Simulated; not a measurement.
Molecular dynamics, with input and output: SiH₄ClF (part 1 of 3)

- system: SiH₄ClF
- method: RKS B3LYP/def2-SVP

It belongs to a series of runs on one base structure; here: dynamics from the highest image of the converged band.

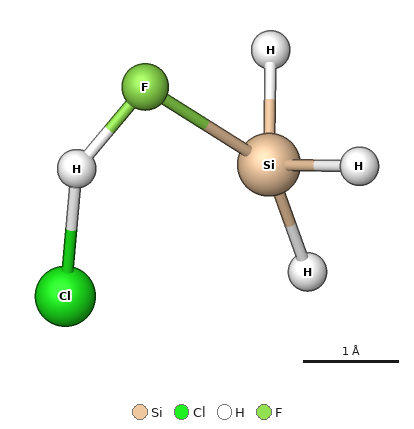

*The structure as given in the input (ball-and-stick view, seen at a tilt).*

Bond lengths as drawn: Cl–H 1.55 Å, F–H 1.14 Å, F–Si 1.90 Å and H–Si 1.48 to 1.49 Å.

The input:
```yaml
crystal:
  periodic: [false, false, false]
  atoms:
    - { symbol: Si, position_ang: [-0.183494, 0.0, -0.098129] }
    - { symbol: Cl, position_ang: [0.052017, 1.0e-06, 2.447765] }
    - { symbol: H, position_ang: [1.302712, -1.0e-06, -0.01658] }
    - { symbol: H, position_ang: [-0.546959, 1.261034, -0.78927] }
    - { symbol: H, position_ang: [-0.54696, -1.261034, -0.789271] }
    - { symbol: F, position_ang: [-1.867887, -1.0e-06, 0.7756] }
    - { symbol: H, position_ang: [-1.354329, 0.0, 1.792684] }
basis:
  gaussian: { orbitals: def2-SVP }
hamiltonian:
  xc: b3lyp
md:
  timestep: 0.5
  n_steps: 200
  ensemble: nve
  temperature: 100.0
  initial_velocities: maxwell_boltzmann
  seed: 8596
```

Launched with:
```bash
dft run input.yaml --threads 1 --pin off --max-ram 2048MiB --backend cpu --events-out ev --progress --plain --runs-dir out
```

Output:
```
Engine: dft, aarch64-unknown-linux-gnu
Functional definition: B3LYP
  parameter a0 = 0.2
  parameter ax = 0.72
  parameter ac = 0.81
  exchange = (1 - a0 - ax)*slater_x + ax*b88_x + a0*exact_x
  correlation = (1 - ac)*vwn_rpa_c + ac*lyp_c
707 factors; integrals over basis functions are off by at most 6.7e-4 eV
mean field evaluation 1: about -23173.4109 eV, gradient 2.6e1 eV
mean field evaluation 2: about -23172.4804 eV, gradient 3.8e1 eV
mean field evaluation 4: about -23174.5776 eV, gradient 1.3e0 eV
mean field evaluation 8: about -23174.5852 eV, gradient 6.6e-3 eV
mean field -23174.58523527 eV, -851.6502990981 hartree, gradient 2.5e-5 eV, S^2 0.000000; 0 other end points of the search recorded, 0 dependent functions left out
the calculation of the forces begins
reference -23174.58545326 eV, -851.6503071091 hartree; 22, 22 occupied and 48, 48 virtual orbitals, 707 factors
md step     0: t =     0.00 fs  T =   100.0 K  F+E_penalty+E_count = -23174.58523527 eV  E_kin = 0.064630 eV  conserved = -23174.52060527 eV  (24 SCF iters)
these checks for a lower state are left out or cut short: starts, cluster_reference, orbital_swaps, neighbouring_geometries, increment
707 factors; integrals over basis functions are off by at most 6.7e-4 eV
mean field evaluation 16: about -23174.5844 eV, gradient 3.0e-1 eV
mean field -23174.58467755 eV, -851.6502786022 hartree, gradient 6.9e-6 eV, S^2 0.000000; 0 other end points of the search recorded, 0 dependent functions left out
the calculation of the forces begins
reference -23174.58489541 eV, -851.6502866085 hartree; 22, 22 occupied and 48, 48 virtual orbitals, 707 factors
md step     1: t =     0.50 fs  T =    99.1 K  F+E_penalty+E_count = -23174.58467755 eV  E_kin = 0.064076 eV  conserved = -23174.52060177 eV  (21 SCF iters)
[... from here on the SCF iterations and repeated set-up lines of each step are left out, up to the last step ...]
md step     2: t =     1.00 fs  T =    97.0 K  F+E_penalty+E_count = -23174.58331653 eV  E_kin = 0.062723 eV  conserved = -23174.52059342 eV  (21 SCF iters)
md step     3: t =     1.50 fs  T =    93.9 K  F+E_penalty+E_count = -23174.58128389 eV  E_kin = 0.060703 eV  conserved = -23174.52058128 eV  (21 SCF iters)
md step     4: t =     2.00 fs  T =    90.1 K  F+E_penalty+E_count = -23174.57877097 eV  E_kin = 0.058204 eV  conserved = -23174.52056703 eV  (21 SCF iters)
md step     5: t =     2.50 fs  T =    85.8 K  F+E_penalty+E_count = -23174.57600227 eV  E_kin = 0.055450 eV  conserved = -23174.52055259 eV  (21 SCF iters)
md step     6: t =     3.00 fs  T =    81.5 K  F+E_penalty+E_count = -23174.57320459 eV  E_kin = 0.052665 eV  conserved = -23174.52054002 eV  (20 SCF iters)
md step     7: t =     3.50 fs  T =    77.4 K  F+E_penalty+E_count = -23174.57057641 eV  E_kin = 0.050046 eV  conserved = -23174.52053071 eV  (20 SCF iters)
md step     8: t =     4.00 fs  T =    73.9 K  F+E_penalty+E_count = -23174.56826529 eV  E_kin = 0.047740 eV  conserved = -23174.52052541 eV  (20 SCF iters)
md step     9: t =     4.50 fs  T =    70.9 K  F+E_penalty+E_count = -23174.56635656 eV  E_kin = 0.045833 eV  conserved = -23174.52052400 eV  (21 SCF iters)
md step    10: t =     5.00 fs  T =    68.6 K  F+E_penalty+E_count = -23174.56487530 eV  E_kin = 0.044350 eV  conserved = -23174.52052541 eV  (20 SCF iters)
md step    11: t =     5.50 fs  T =    67.0 K  F+E_penalty+E_count = -23174.56380114 eV  E_kin = 0.043273 eV  conserved = -23174.52052835 eV  (21 SCF iters)
md step    12: t =     6.00 fs  T =    65.8 K  F+E_penalty+E_count = -23174.56308986 eV  E_kin = 0.042559 eV  conserved = -23174.52053111 eV  (21 SCF iters)
md step    13: t =     6.50 fs  T =    65.2 K  F+E_penalty+E_count = -23174.56269836 eV  E_kin = 0.042166 eV  conserved = -23174.52053240 eV  (22 SCF iters)
md step    14: t =     7.00 fs  T =    65.1 K  F+E_penalty+E_count = -23174.56260576 eV  E_kin = 0.042074 eV  conserved = -23174.52053135 eV  (22 SCF iters)
md step    15: t =     7.50 fs  T =    65.4 K  F+E_penalty+E_count = -23174.56282735 eV  E_kin = 0.042300 eV  conserved = -23174.52052769 eV  (20 SCF iters)
md step    16: t =     8.00 fs  T =    66.4 K  F+E_penalty+E_count = -23174.56341900 eV  E_kin = 0.042897 eV  conserved = -23174.52052175 eV  (22 SCF iters)
md step    17: t =     8.50 fs  T =    68.0 K  F+E_penalty+E_count = -23174.56447204 eV  E_kin = 0.043958 eV  conserved = -23174.52051436 eV  (23 SCF iters)
md step    18: t =     9.00 fs  T =    70.5 K  F+E_penalty+E_count = -23174.56610036 eV  E_kin = 0.045594 eV  conserved = -23174.52050668 eV  (24 SCF iters)
md step    19: t =     9.50 fs  T =    74.1 K  F+E_penalty+E_count = -23174.56842284 eV  E_kin = 0.047922 eV  conserved = -23174.52050037 eV  (24 SCF iters)
md step    20: t =    10.00 fs  T =    79.0 K  F+E_penalty+E_count = -23174.57154226 eV  E_kin = 0.051046 eV  conserved = -23174.52049594 eV  (24 SCF iters)
md step    21: t =    10.50 fs  T =    85.2 K  F+E_penalty+E_count = -23174.57552860 eV  E_kin = 0.055034 eV  conserved = -23174.52049459 eV  (24 SCF iters)
md step    22: t =    11.00 fs  T =    92.7 K  F+E_penalty+E_count = -23174.58040300 eV  E_kin = 0.059906 eV  conserved = -23174.52049707 eV  (23 SCF iters)
md step    23: t =    11.50 fs  T =   101.5 K  F+E_penalty+E_count = -23174.58612837 eV  E_kin = 0.065625 eV  conserved = -23174.52050364 eV  (24 SCF iters)
md step    24: t =    12.00 fs  T =   111.5 K  F+E_penalty+E_count = -23174.59260682 eV  E_kin = 0.072093 eV  conserved = -23174.52051417 eV  (24 SCF iters)
md step    25: t =    12.50 fs  T =   122.5 K  F+E_penalty+E_count = -23174.59968392 eV  E_kin = 0.079156 eV  conserved = -23174.52052786 eV  (24 SCF iters)
md step    26: t =    13.00 fs  T =   134.0 K  F+E_penalty+E_count = -23174.60716128 eV  E_kin = 0.086617 eV  conserved = -23174.52054385 eV  (24 SCF iters)
md step    27: t =    13.50 fs  T =   145.8 K  F+E_penalty+E_count = -23174.61481497 eV  E_kin = 0.094254 eV  conserved = -23174.52056054 eV  (24 SCF iters)
md step    28: t =    14.00 fs  T =   157.6 K  F+E_penalty+E_count = -23174.62242089 eV  E_kin = 0.101845 eV  conserved = -23174.52057576 eV  (24 SCF iters)
md step    29: t =    14.50 fs  T =   169.0 K  F+E_penalty+E_count = -23174.62978595 eV  E_kin = 0.109198 eV  conserved = -23174.52058758 eV  (22 SCF iters)
md step    30: t =    15.00 fs  T =   179.8 K  F+E_penalty+E_count = -23174.63678133 eV  E_kin = 0.116188 eV  conserved = -23174.52059365 eV  (22 SCF iters)
md step    31: t =    15.50 fs  T =   190.0 K  F+E_penalty+E_count = -23174.64337726 eV  E_kin = 0.122785 eV  conserved = -23174.52059182 eV  (22 SCF iters)
md step    32: t =    16.00 fs  T =   199.7 K  F+E_penalty+E_count = -23174.64967387 eV  E_kin = 0.129093 eV  conserved = -23174.52058056 eV  (22 SCF iters)
md step    33: t =    16.50 fs  T =   209.4 K  F+E_penalty+E_count = -23174.65592129 eV  E_kin = 0.135362 eV  conserved = -23174.52055944 eV  (23 SCF iters)
md step    34: t =    17.00 fs  T =   219.7 K  F+E_penalty+E_count = -23174.66252015 eV  E_kin = 0.141990 eV  conserved = -23174.52052982 eV  (22 SCF iters)
md step    35: t =    17.50 fs  T =   231.3 K  F+E_penalty+E_count = -23174.66999321 eV  E_kin = 0.149498 eV  conserved = -23174.52049569 eV  (22 SCF iters)
md step    36: t =    18.00 fs  T =   245.2 K  F+E_penalty+E_count = -23174.67892040 eV  E_kin = 0.158457 eV  conserved = -23174.52046328 eV  (22 SCF iters)
md step    37: t =    18.50 fs  T =   262.1 K  F+E_penalty+E_count = -23174.68984057 eV  E_kin = 0.169401 eV  conserved = -23174.52043979 eV  (22 SCF iters)
md step    38: t =    19.00 fs  T =   282.7 K  F+E_penalty+E_count = -23174.70313688 eV  E_kin = 0.182705 eV  conserved = -23174.52043226 eV  (23 SCF iters)
md step    39: t =    19.50 fs  T =   307.1 K  F+E_penalty+E_count = -23174.71893268 eV  E_kin = 0.198488 eV  conserved = -23174.52044467 eV  (22 SCF iters)
md step    40: t =    20.00 fs  T =   335.1 K  F+E_penalty+E_count = -23174.73703486 eV  E_kin = 0.216559 eV  conserved = -23174.52047609 eV  (25 SCF iters)
md step    41: t =    20.50 fs  T =   365.8 K  F+E_penalty+E_count = -23174.75695115 eV  E_kin = 0.236430 eV  conserved = -23174.52052067 eV  (25 SCF iters)
md step    42: t =    21.00 fs  T =   398.3 K  F+E_penalty+E_count = -23174.77798516 eV  E_kin = 0.257416 eV  conserved = -23174.52056877 eV  (24 SCF iters)
md step    43: t =    21.50 fs  T =   431.3 K  F+E_penalty+E_count = -23174.79938789 eV  E_kin = 0.278778 eV  conserved = -23174.52060959 eV  (26 SCF iters)
md step    44: t =    22.00 fs  T =   464.0 K  F+E_penalty+E_count = -23174.82052514 eV  E_kin = 0.299891 eV  conserved = -23174.52063438 eV  (26 SCF iters)
md step    45: t =    22.50 fs  T =   495.7 K  F+E_penalty+E_count = -23174.84101490 eV  E_kin = 0.320377 eV  conserved = -23174.52063815 eV  (26 SCF iters)
md step    46: t =    23.00 fs  T =   526.4 K  F+E_penalty+E_count = -23174.86080451 eV  E_kin = 0.340183 eV  conserved = -23174.52062123 eV  (26 SCF iters)
md step    47: t =    23.50 fs  T =   556.4 K  F+E_penalty+E_count = -23174.88017194 eV  E_kin = 0.359584 eV  conserved = -23174.52058769 eV  (26 SCF iters)
md step    48: t =    24.00 fs  T =   586.6 K  F+E_penalty+E_count = -23174.89966105 eV  E_kin = 0.379116 eV  conserved = -23174.52054477 eV  (25 SCF iters)
md step    49: t =    24.50 fs  T =   618.1 K  F+E_penalty+E_count = -23174.91996651 eV  E_kin = 0.399465 eV  conserved = -23174.52050155 eV  (25 SCF iters)
md step    50: t =    25.00 fs  T =   651.9 K  F+E_penalty+E_count = -23174.94179088 eV  E_kin = 0.421323 eV  conserved = -23174.52046743 eV  (25 SCF iters)
md step    51: t =    25.50 fs  T =   688.9 K  F+E_penalty+E_count = -23174.96569644 eV  E_kin = 0.445245 eV  conserved = -23174.52045154 eV  (25 SCF iters)
md step    52: t =    26.00 fs  T =   729.5 K  F+E_penalty+E_count = -23174.99196724 eV  E_kin = 0.471508 eV  conserved = -23174.52045913 eV  (25 SCF iters)
md step    53: t =    26.50 fs  T =   773.7 K  F+E_penalty+E_count = -23175.02051013 eV  E_kin = 0.500015 eV  conserved = -23174.52049532 eV  (25 SCF iters)
md step    54: t =    27.00 fs  T =   820.4 K  F+E_penalty+E_count = -23175.05079705 eV  E_kin = 0.530238 eV  conserved = -23174.52055892 eV  (25 SCF iters)
md step    55: t =    27.50 fs  T =   868.4 K  F+E_penalty+E_count = -23175.08188658 eV  E_kin = 0.561243 eV  conserved = -23174.52064332 eV  (25 SCF iters)
md step    56: t =    28.00 fs  T =   915.7 K  F+E_penalty+E_count = -23175.11253452 eV  E_kin = 0.591800 eV  conserved = -23174.52073492 eV  (25 SCF iters)
md step    57: t =    28.50 fs  T =   960.2 K  F+E_penalty+E_count = -23175.14140699 eV  E_kin = 0.620592 eV  conserved = -23174.52081496 eV  (24 SCF iters)
md step    58: t =    29.00 fs  T =  1000.3 K  F+E_penalty+E_count = -23175.16737520 eV  E_kin = 0.646512 eV  conserved = -23174.52086271 eV  (24 SCF iters)
md step    59: t =    29.50 fs  T =  1035.1 K  F+E_penalty+E_count = -23175.18983159 eV  E_kin = 0.668970 eV  conserved = -23174.52086180 eV  (24 SCF iters)
md step    60: t =    30.00 fs  T =  1064.7 K  F+E_penalty+E_count = -23175.20892171 eV  E_kin = 0.688111 eV  conserved = -23174.52081025 eV  (24 SCF iters)
md step    61: t =    30.50 fs  T =  1090.6 K  F+E_penalty+E_count = -23175.22555932 eV  E_kin = 0.704834 eV  conserved = -23174.52072519 eV  (24 SCF iters)
md step    62: t =    31.00 fs  T =  1114.8 K  F+E_penalty+E_count = -23175.24114808 eV  E_kin = 0.720507 eV  conserved = -23174.52064132 eV  (23 SCF iters)
md step    63: t =    31.50 fs  T =  1139.5 K  F+E_penalty+E_count = -23175.25705008 eV  E_kin = 0.736453 eV  conserved = -23174.52059681 eV  (23 SCF iters)
md step    64: t =    32.00 fs  T =  1165.7 K  F+E_penalty+E_count = -23175.27400487 eV  E_kin = 0.753389 eV  conserved = -23174.52061591 eV  (24 SCF iters)
md step    65: t =    32.50 fs  T =  1193.1 K  F+E_penalty+E_count = -23175.29177093 eV  E_kin = 0.771076 eV  conserved = -23174.52069511 eV  (24 SCF iters)
md step    66: t =    33.00 fs  T =  1219.8 K  F+E_penalty+E_count = -23175.30918409 eV  E_kin = 0.788379 eV  conserved = -23174.52080507 eV  (22 SCF iters)
md step    67: t =    33.50 fs  T =  1243.5 K  F+E_penalty+E_count = -23175.32460826 eV  E_kin = 0.803704 eV  conserved = -23174.52090440 eV  (22 SCF iters)
md step    68: t =    34.00 fs  T =  1262.0 K  F+E_penalty+E_count = -23175.33656223 eV  E_kin = 0.815603 eV  conserved = -23174.52095925 eV  (22 SCF iters)
md step    69: t =    34.50 fs  T =  1273.8 K  F+E_penalty+E_count = -23175.34424357 eV  E_kin = 0.823289 eV  conserved = -23174.52095466 eV  (22 SCF iters)
md step    70: t =    35.00 fs  T =  1279.4 K  F+E_penalty+E_count = -23175.34777191 eV  E_kin = 0.826877 eV  conserved = -23174.52089523 eV  (22 SCF iters)
md step    71: t =    35.50 fs  T =  1280.1 K  F+E_penalty+E_count = -23175.34812832 eV  E_kin = 0.827329 eV  conserved = -23174.52079901 eV  (22 SCF iters)
md step    72: t =    36.00 fs  T =  1278.3 K  F+E_penalty+E_count = -23175.34688622 eV  E_kin = 0.826191 eV  conserved = -23174.52069546 eV  (22 SCF iters)
md step    73: t =    36.50 fs  T =  1276.8 K  F+E_penalty+E_count = -23175.34582067 eV  E_kin = 0.825227 eV  conserved = -23174.52059386 eV  (22 SCF iters)
md step    74: t =    37.00 fs  T =  1278.2 K  F+E_penalty+E_count = -23175.34659438 eV  E_kin = 0.826077 eV  conserved = -23174.52051740 eV  (22 SCF iters)
md step    75: t =    37.50 fs  T =  1284.2 K  F+E_penalty+E_count = -23175.35045703 eV  E_kin = 0.829980 eV  conserved = -23174.52047663 eV  (22 SCF iters)
md step    76: t =    38.00 fs  T =  1296.0 K  F+E_penalty+E_count = -23175.35807930 eV  E_kin = 0.837604 eV  conserved = -23174.52047507 eV  (22 SCF iters)
md step    77: t =    38.50 fs  T =  1313.6 K  F+E_penalty+E_count = -23175.36949586 eV  E_kin = 0.848987 eV  conserved = -23174.52050877 eV  (22 SCF iters)
md step    78: t =    39.00 fs  T =  1336.2 K  F+E_penalty+E_count = -23175.38416803 eV  E_kin = 0.863601 eV  conserved = -23174.52056695 eV  (22 SCF iters)
md step    79: t =    39.50 fs  T =  1362.4 K  F+E_penalty+E_count = -23175.40116203 eV  E_kin = 0.880530 eV  conserved = -23174.52063237 eV  (22 SCF iters)
md step    80: t =    40.00 fs  T =  1390.6 K  F+E_penalty+E_count = -23175.41942886 eV  E_kin = 0.898745 eV  conserved = -23174.52068383 eV  (22 SCF iters)
md step    81: t =    40.50 fs  T =  1419.5 K  F+E_penalty+E_count = -23175.43814050 eV  E_kin = 0.917439 eV  conserved = -23174.52070146 eV  (22 SCF iters)
md step    82: t =    41.00 fs  T =  1448.7 K  F+E_penalty+E_count = -23175.45699534 eV  E_kin = 0.936320 eV  conserved = -23174.52067502 eV  (22 SCF iters)
md step    83: t =    41.50 fs  T =  1478.8 K  F+E_penalty+E_count = -23175.47636943 eV  E_kin = 0.955758 eV  conserved = -23174.52061134 eV  (22 SCF iters)
md step    84: t =    42.00 fs  T =  1511.2 K  F+E_penalty+E_count = -23175.49720357 eV  E_kin = 0.976667 eV  conserved = -23174.52053628 eV  (22 SCF iters)
md step    85: t =    42.50 fs  T =  1547.4 K  F+E_penalty+E_count = -23175.52060359 eV  E_kin = 1.000117 eV  conserved = -23174.52048690 eV  (22 SCF iters)
md step    86: t =    43.00 fs  T =  1588.7 K  F+E_penalty+E_count = -23175.54727754 eV  E_kin = 1.026783 eV  conserved = -23174.52049497 eV  (22 SCF iters)
md step    87: t =    43.50 fs  T =  1634.7 K  F+E_penalty+E_count = -23175.57705830 eV  E_kin = 1.056488 eV  conserved = -23174.52057022 eV  (22 SCF iters)
md step    88: t =    44.00 fs  T =  1683.5 K  F+E_penalty+E_count = -23175.60875958 eV  E_kin = 1.088066 eV  conserved = -23174.52069405 eV  (22 SCF iters)
md step    89: t =    44.50 fs  T =  1732.4 K  F+E_penalty+E_count = -23175.64045657 eV  E_kin = 1.119628 eV  conserved = -23174.52082830 eV  (21 SCF iters)
md step    90: t =    45.00 fs  T =  1778.0 K  F+E_penalty+E_count = -23175.67006369 eV  E_kin = 1.149128 eV  conserved = -23174.52093535 eV  (24 SCF iters)
md step    91: t =    45.50 fs  T =  1818.0 K  F+E_penalty+E_count = -23175.69593074 eV  E_kin = 1.174944 eV  conserved = -23174.52098638 eV  (24 SCF iters)
md step    92: t =    46.00 fs  T =  1850.9 K  F+E_penalty+E_count = -23175.71724620 eV  E_kin = 1.196268 eV  conserved = -23174.52097865 eV  (27 SCF iters)
md step    93: t =    46.50 fs  T =  1877.1 K  F+E_penalty+E_count = -23175.73410994 eV  E_kin = 1.213185 eV  conserved = -23174.52092500 eV  (28 SCF iters)
md step    94: t =    47.00 fs  T =  1897.7 K  F+E_penalty+E_count = -23175.74734465 eV  E_kin = 1.226497 eV  conserved = -23174.52084723 eV  (29 SCF iters)
md step    95: t =    47.50 fs  T =  1914.6 K  F+E_penalty+E_count = -23175.75815657 eV  E_kin = 1.237388 eV  conserved = -23174.52076866 eV  (28 SCF iters)
md step    96: t =    48.00 fs  T =  1929.5 K  F+E_penalty+E_count = -23175.76776863 eV  E_kin = 1.247061 eV  conserved = -23174.52070793 eV  (28 SCF iters)
md step    97: t =    48.50 fs  T =  1944.0 K  F+E_penalty+E_count = -23175.77711580 eV  E_kin = 1.256438 eV  conserved = -23174.52067777 eV  (28 SCF iters)
md step    98: t =    49.00 fs  T =  1958.8 K  F+E_penalty+E_count = -23175.78664267 eV  E_kin = 1.265959 eV  conserved = -23174.52068331 eV  (28 SCF iters)
md step    99: t =    49.50 fs  T =  1973.5 K  F+E_penalty+E_count = -23175.79622132 eV  E_kin = 1.275499 eV  conserved = -23174.52072204 eV  (27 SCF iters)
md step   100: t =    50.00 fs  T =  1987.3 K  F+E_penalty+E_count = -23175.80519034 eV  E_kin = 1.284406 eV  conserved = -23174.52078473 eV  (29 SCF iters)
md step   101: t =    50.50 fs  T =  1998.5 K  F+E_penalty+E_count = -23175.81250896 eV  E_kin = 1.291654 eV  conserved = -23174.52085530 eV  (24 SCF iters)
md step   102: t =    51.00 fs  T =  2005.4 K  F+E_penalty+E_count = -23175.81701767 eV  E_kin = 1.296105 eV  conserved = -23174.52091280 eV  (28 SCF iters)
md step   103: t =    51.50 fs  T =  2006.6 K  F+E_penalty+E_count = -23175.81777473 eV  E_kin = 1.296840 eV  conserved = -23174.52093500 eV  (28 SCF iters)
md step   104: t =    52.00 fs  T =  2001.4 K  F+E_penalty+E_count = -23175.81440540 eV  E_kin = 1.293500 eV  conserved = -23174.52090495 eV  (28 SCF iters)
md step   105: t =    52.50 fs  T =  1990.6 K  F+E_penalty+E_count = -23175.80735927 eV  E_kin = 1.286540 eV  conserved = -23174.52081936 eV  (27 SCF iters)
md step   106: t =    53.00 fs  T =  1976.3 K  F+E_penalty+E_count = -23175.79794896 eV  E_kin = 1.277254 eV  conserved = -23174.52069502 eV  (28 SCF iters)
md step   107: t =    53.50 fs  T =  1961.2 K  F+E_penalty+E_count = -23175.78808123 eV  E_kin = 1.267514 eV  conserved = -23174.52056693 eV  (28 SCF iters)
md step   108: t =    54.00 fs  T =  1948.4 K  F+E_penalty+E_count = -23175.77971103 eV  E_kin = 1.259234 eV  conserved = -23174.52047734 eV  (28 SCF iters)
```

Timing: the B3LYP/def2-SVP dynamics run behind this (7 atoms in its input) needed 6.4 min of wall time on one thread of Arm Neoverse V2, with a peak memory of 0.12 GiB. The host was shared, and the program was a development build.
